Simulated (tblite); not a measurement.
Saddle-point search of CH7AsGe

CH7AsGe, computed with GFN2-xTB saddle search (eigenvector following) and harmonic vibrations, gas phase (tblite 0.8.0).

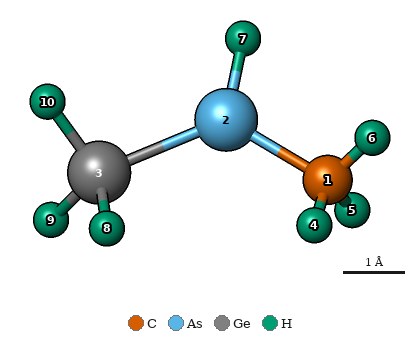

*The input geometry (ball-and-stick view, seen at a tilt; atoms are numbered from 1 in the order of the input). Sticks mark near contacts.*

Input file
```
{"job": {"xc": "GFN2-xTB", "basis": "xTB", "kind": "saddle"}, "charge": 0, "multiplicity": 1}
C     -1.861589    -0.025414    -0.385755
As    -0.209232     0.511525     0.547599
Ge     1.880509    -0.306018     0.114964
H     -1.566236    -0.268891    -1.405709
H     -2.387802    -0.883561     0.038753
H     -2.533683     0.830155    -0.398583
H     -0.523458     1.373989     1.702091
H      1.879902    -0.437734    -1.383690
H      2.520294    -1.603488     0.654174
H      2.801294     0.809437     0.516158
```

The first line tells a small driver script what to run in tblite; the rest is the geometry in Å.

Hardware: 1 CPU thread, shared host.

Launch command:
```bash
OMP_NUM_THREADS=1 python <driver script> task.json out
```

Output
```
step      E/eV     max force
  0    -270.00278   2.3253
  1    -269.87011   1.0161
  2    -269.85630   0.3772
  3    -269.85567   0.0666
  4    -269.85793   0.1144
  5    -269.86097   0.1431
  6    -269.86708   0.0584
  7    -269.86993   0.0611
  8    -269.87113   0.1147
  9    -269.87113   0.0200
 10    -269.87176   0.0409
 11    -269.87205   0.0064
 12    -269.87206   0.0014
lowest wavenumbers (cm-1): -908.0 96.0 106.9 108.6 312.2 470.3
```

Trajectory as extended XYZ (Å, eV, eV/Å), 12 frames, from step=0 to step=12
```
10
Properties=species:S:1:pos:R:3:forces:R:3 step=0 energy=-270.00278
C    -1.8616   -0.0254   -0.3858   -0.0610  -0.5300   0.4520
As   -0.2092    0.5115    0.5476    0.3330   1.8280  -1.3980
Ge    1.8805   -0.3060    0.1150   -0.1100  -0.5490   0.4390
H    -1.5662   -0.2689   -1.4057   -0.0170   0.0010  -0.0030
H    -2.3878   -0.8836    0.0388   -0.0020  -0.0010   0.0010
H    -2.5337    0.8302   -0.3986    0.0170  -0.0030  -0.0100
H    -0.5235    1.3740    1.7021   -0.1320  -0.7670   0.5290
H     1.8799   -0.4377   -1.3837   -0.0120  -0.0010   0.0070
H     2.5203   -1.6035    0.6542    0.0020   0.0180  -0.0050
H     2.8013    0.8094    0.5162   -0.0180   0.0030  -0.0120
10
Properties=species:S:1:pos:R:3:forces:R:3 step=1 energy=-269.87011
C    -1.8401   -0.0273   -0.3870   -0.0140  -0.2170   0.2090
As   -0.2115    0.4675    0.6088    0.1150   0.7840  -0.6360
Ge    1.8706   -0.2654    0.0881   -0.0410  -0.2760   0.2070
H    -1.5272   -0.2675   -1.4029   -0.0150   0.0030   0.0010
H    -2.3738   -0.8865    0.0247    0.0220   0.0110   0.0090
H    -2.5133    0.8275   -0.4122    0.0010  -0.0080  -0.0200
H    -0.5199    1.3606    1.7238   -0.0700  -0.3460   0.2580
H     1.8565   -0.4565   -1.4055    0.0110  -0.0030   0.0090
H     2.4287   -1.5731    0.6805   -0.0250   0.0610  -0.0190
H     2.8298    0.8206    0.4818    0.0160  -0.0100  -0.0190
10
Properties=species:S:1:pos:R:3:forces:R:3 step=2 energy=-269.85630
C    -1.8181   -0.0211   -0.3911   -0.0050   0.1070  -0.0310
As   -0.2202    0.4329    0.6734   -0.0650  -0.3710   0.0200
Ge    1.8588   -0.2279    0.0646    0.0330   0.0570  -0.0130
H    -1.4808   -0.2906   -1.3929    0.0000   0.0100   0.0360
H    -2.3682   -0.8646    0.0291    0.0170   0.0190  -0.0040
H    -2.4876    0.8360   -0.4631    0.0230  -0.0320  -0.0160
H    -0.5431    1.3156    1.7782   -0.0150   0.1640   0.0390
H     1.8305   -0.4760   -1.4224    0.0100   0.0060   0.0180
H     2.3553   -1.5291    0.7003   -0.0300   0.0630  -0.0160
H     2.8735    0.8248    0.4239    0.0330  -0.0230  -0.0330
10
Properties=species:S:1:pos:R:3:forces:R:3 step=3 energy=-269.85567
C    -1.8290   -0.0183   -0.3924    0.0010   0.0060   0.0060
As   -0.2226    0.4304    0.6564    0.0250   0.0560  -0.0260
Ge    1.8663   -0.2350    0.0749   -0.0200   0.0330  -0.0120
H    -1.4951   -0.2906   -1.3936    0.0020  -0.0070   0.0050
H    -2.3867   -0.8558    0.0288    0.0060   0.0060   0.0000
H    -2.4878    0.8458   -0.4651    0.0030  -0.0090  -0.0030
H    -0.5496    1.2983    1.7853    0.0070  -0.0590   0.0020
H     1.8382   -0.4799   -1.4114   -0.0120  -0.0050   0.0090
H     2.3868   -1.5214    0.7063   -0.0050  -0.0210   0.0270
H     2.8795    0.8265    0.4109   -0.0060   0.0000  -0.0070
10
Properties=species:S:1:pos:R:3:forces:R:3 step=4 energy=-269.85793
C    -1.8368   -0.0039   -0.4016   -0.0010   0.0010   0.0280
As   -0.2221    0.3992    0.6594   -0.0220  -0.0870  -0.0710
Ge    1.8754   -0.2262    0.0710   -0.0090  -0.0600   0.0010
H    -1.5060   -0.2979   -1.3976    0.0120   0.0030   0.0120
H    -2.4211   -0.8209    0.0266    0.0280   0.0320  -0.0170
H    -2.4717    0.8774   -0.4866    0.0220  -0.0140  -0.0070
H    -0.5470    1.2175    1.8173   -0.0210   0.0470   0.0650
H     1.8330   -0.5174   -1.4071   -0.0080  -0.0040   0.0380
H     2.4198   -1.4863    0.7532   -0.0270   0.0640  -0.0400
H     2.8765    0.8586    0.3654    0.0260   0.0170  -0.0080
10
Properties=species:S:1:pos:R:3:forces:R:3 step=5 energy=-269.86097
C    -1.8304    0.0106   -0.4111   -0.0200  -0.0140  -0.0100
As   -0.2286    0.3791    0.6786   -0.0140   0.1330   0.0510
Ge    1.8742   -0.2294    0.0819    0.0020   0.0860  -0.0570
H    -1.4787   -0.3111   -1.3932   -0.0170   0.0130   0.0600
H    -2.4479   -0.7819    0.0173    0.0280   0.0410  -0.0380
H    -2.4389    0.9090   -0.5312    0.0650  -0.0690   0.0100
H    -0.5820    1.1472    1.8792    0.0340  -0.1110  -0.0750
H     1.7749   -0.5595   -1.3849   -0.0080   0.0020   0.0340
H     2.4771   -1.4471    0.7678   -0.0150  -0.0380   0.0430
H     2.8803    0.8831    0.2955   -0.0550  -0.0440  -0.0190
10
Properties=species:S:1:pos:R:3:forces:R:3 step=6 energy=-269.86708
C    -1.8097    0.0219   -0.4172   -0.0170   0.0020  -0.0130
As   -0.2334    0.3680    0.7113   -0.0120   0.0440   0.0240
Ge    1.8621   -0.2159    0.0771    0.0080   0.0260  -0.0190
H    -1.4304   -0.3271   -1.3789   -0.0150   0.0100   0.0400
H    -2.4577   -0.7486    0.0042    0.0190   0.0260  -0.0230
H    -2.3948    0.9285   -0.5777    0.0370  -0.0400   0.0060
H    -0.6019    1.0710    1.9409    0.0120  -0.0460  -0.0340
H     1.7104   -0.5896   -1.3730   -0.0010   0.0010   0.0270
H     2.4802   -1.4093    0.7946   -0.0040   0.0000   0.0080
H     2.8752    0.9011    0.2187   -0.0280  -0.0240  -0.0140
10
Properties=species:S:1:pos:R:3:forces:R:3 step=7 energy=-269.86993
C    -1.7985    0.0374   -0.4257   -0.0160   0.0040   0.0080
As   -0.2377    0.3482    0.7330   -0.0220   0.0150   0.0450
Ge    1.8572   -0.2102    0.0781    0.0320   0.0140  -0.0170
H    -1.4048   -0.3224   -1.3765   -0.0050   0.0000   0.0120
H    -2.4717   -0.7179   -0.0170    0.0210   0.0250  -0.0150
H    -2.3605    0.9546   -0.6031    0.0190  -0.0180   0.0050
H    -0.6214    0.9879    1.9929    0.0120  -0.0310  -0.0500
H     1.6620   -0.6407   -1.3519    0.0130   0.0060   0.0410
H     2.5095   -1.3617    0.8349   -0.0150   0.0300  -0.0170
H     2.8659    0.9248    0.1351   -0.0410  -0.0440  -0.0110
10
Properties=species:S:1:pos:R:3:forces:R:3 step=8 energy=-269.87113
C    -1.7931    0.0522   -0.4313   -0.0510   0.0190  -0.0290
As   -0.2416    0.3256    0.7475   -0.0250   0.0270   0.0610
Ge    1.8550   -0.2050    0.0769    0.0220   0.0050   0.0140
H    -1.3904   -0.3453   -1.3653   -0.0430   0.0200   0.0490
H    -2.5022   -0.6688   -0.0179    0.0540   0.0590  -0.0400
H    -2.3182    0.9872   -0.6442    0.0550  -0.0980   0.0230
H    -0.6362    0.8990    2.0364    0.0160  -0.0290  -0.0590
H     1.6405   -0.6760   -1.3340    0.0090  -0.0040   0.0000
H     2.5400   -1.3155    0.8604   -0.0150   0.0230  -0.0160
H     2.8462    0.9464    0.0714   -0.0210  -0.0230  -0.0030
10
Properties=species:S:1:pos:R:3:forces:R:3 step=9 energy=-269.87113
C    -1.7959    0.0438   -0.4278    0.0010  -0.0040   0.0130
As   -0.2391    0.3397    0.7382   -0.0030   0.0120   0.0070
Ge    1.8561   -0.2083    0.0776    0.0110   0.0020  -0.0030
H    -1.4018   -0.3282   -1.3730    0.0070  -0.0040  -0.0080
H    -2.4809   -0.6987   -0.0187   -0.0040  -0.0010   0.0000
H    -2.3436    0.9665   -0.6152   -0.0020   0.0110  -0.0020
H    -0.6270    0.9510    2.0075    0.0010  -0.0140  -0.0090
H     1.6568   -0.6573   -1.3435    0.0040   0.0010   0.0120
H     2.5198   -1.3410    0.8465   -0.0020   0.0100  -0.0040
H     2.8555    0.9325    0.1085   -0.0130  -0.0140  -0.0060
10
Properties=species:S:1:pos:R:3:forces:R:3 step=10 energy=-269.87176
C    -1.7943    0.0519   -0.4307   -0.0180   0.0080  -0.0120
As   -0.2412    0.3259    0.7457   -0.0080  -0.0040   0.0120
Ge    1.8561   -0.2048    0.0768   -0.0010   0.0020  -0.0010
H    -1.3974   -0.3438   -1.3664   -0.0150   0.0080   0.0210
H    -2.5011   -0.6688   -0.0170    0.0230   0.0240  -0.0150
H    -2.3194    0.9852   -0.6392    0.0200  -0.0350   0.0070
H    -0.6349    0.9006    2.0304    0.0040  -0.0060  -0.0130
H     1.6496   -0.6761   -1.3352    0.0010   0.0000   0.0040
H     2.5368   -1.3150    0.8601   -0.0030   0.0050  -0.0010
H     2.8458    0.9450    0.0754   -0.0040  -0.0030  -0.0020
10
Properties=species:S:1:pos:R:3:forces:R:3 step=12 energy=-269.87206
C    -1.7928    0.0609   -0.4342   -0.0010   0.0000   0.0000
As   -0.2427    0.3140    0.7500    0.0000   0.0010   0.0000
Ge    1.8560   -0.2042    0.0767    0.0000   0.0000   0.0000
H    -1.3981   -0.3392   -1.3681    0.0000   0.0000   0.0000
H    -2.5094   -0.6504   -0.0241    0.0010   0.0010   0.0000
H    -2.3048    0.9997   -0.6443    0.0000  -0.0010   0.0000
H    -0.6406    0.8549    2.0469    0.0000   0.0000   0.0000
H     1.6453   -0.7055   -1.3239    0.0000   0.0000   0.0000
H     2.5524   -1.2858    0.8827    0.0000   0.0000   0.0000
H     2.8346    0.9556    0.0383    0.0000   0.0000   0.0000
```

Results in brief

| quantity | value |
| --- | --- |
| outcome | converged |
| total energy | −269.8721 eV |
| point group | Cs |
| wall time | 1.6 s |
| peak memory | 0.19 GiB |

Hardware: one thread of Arm Neoverse V1. The machine was shared with other jobs.
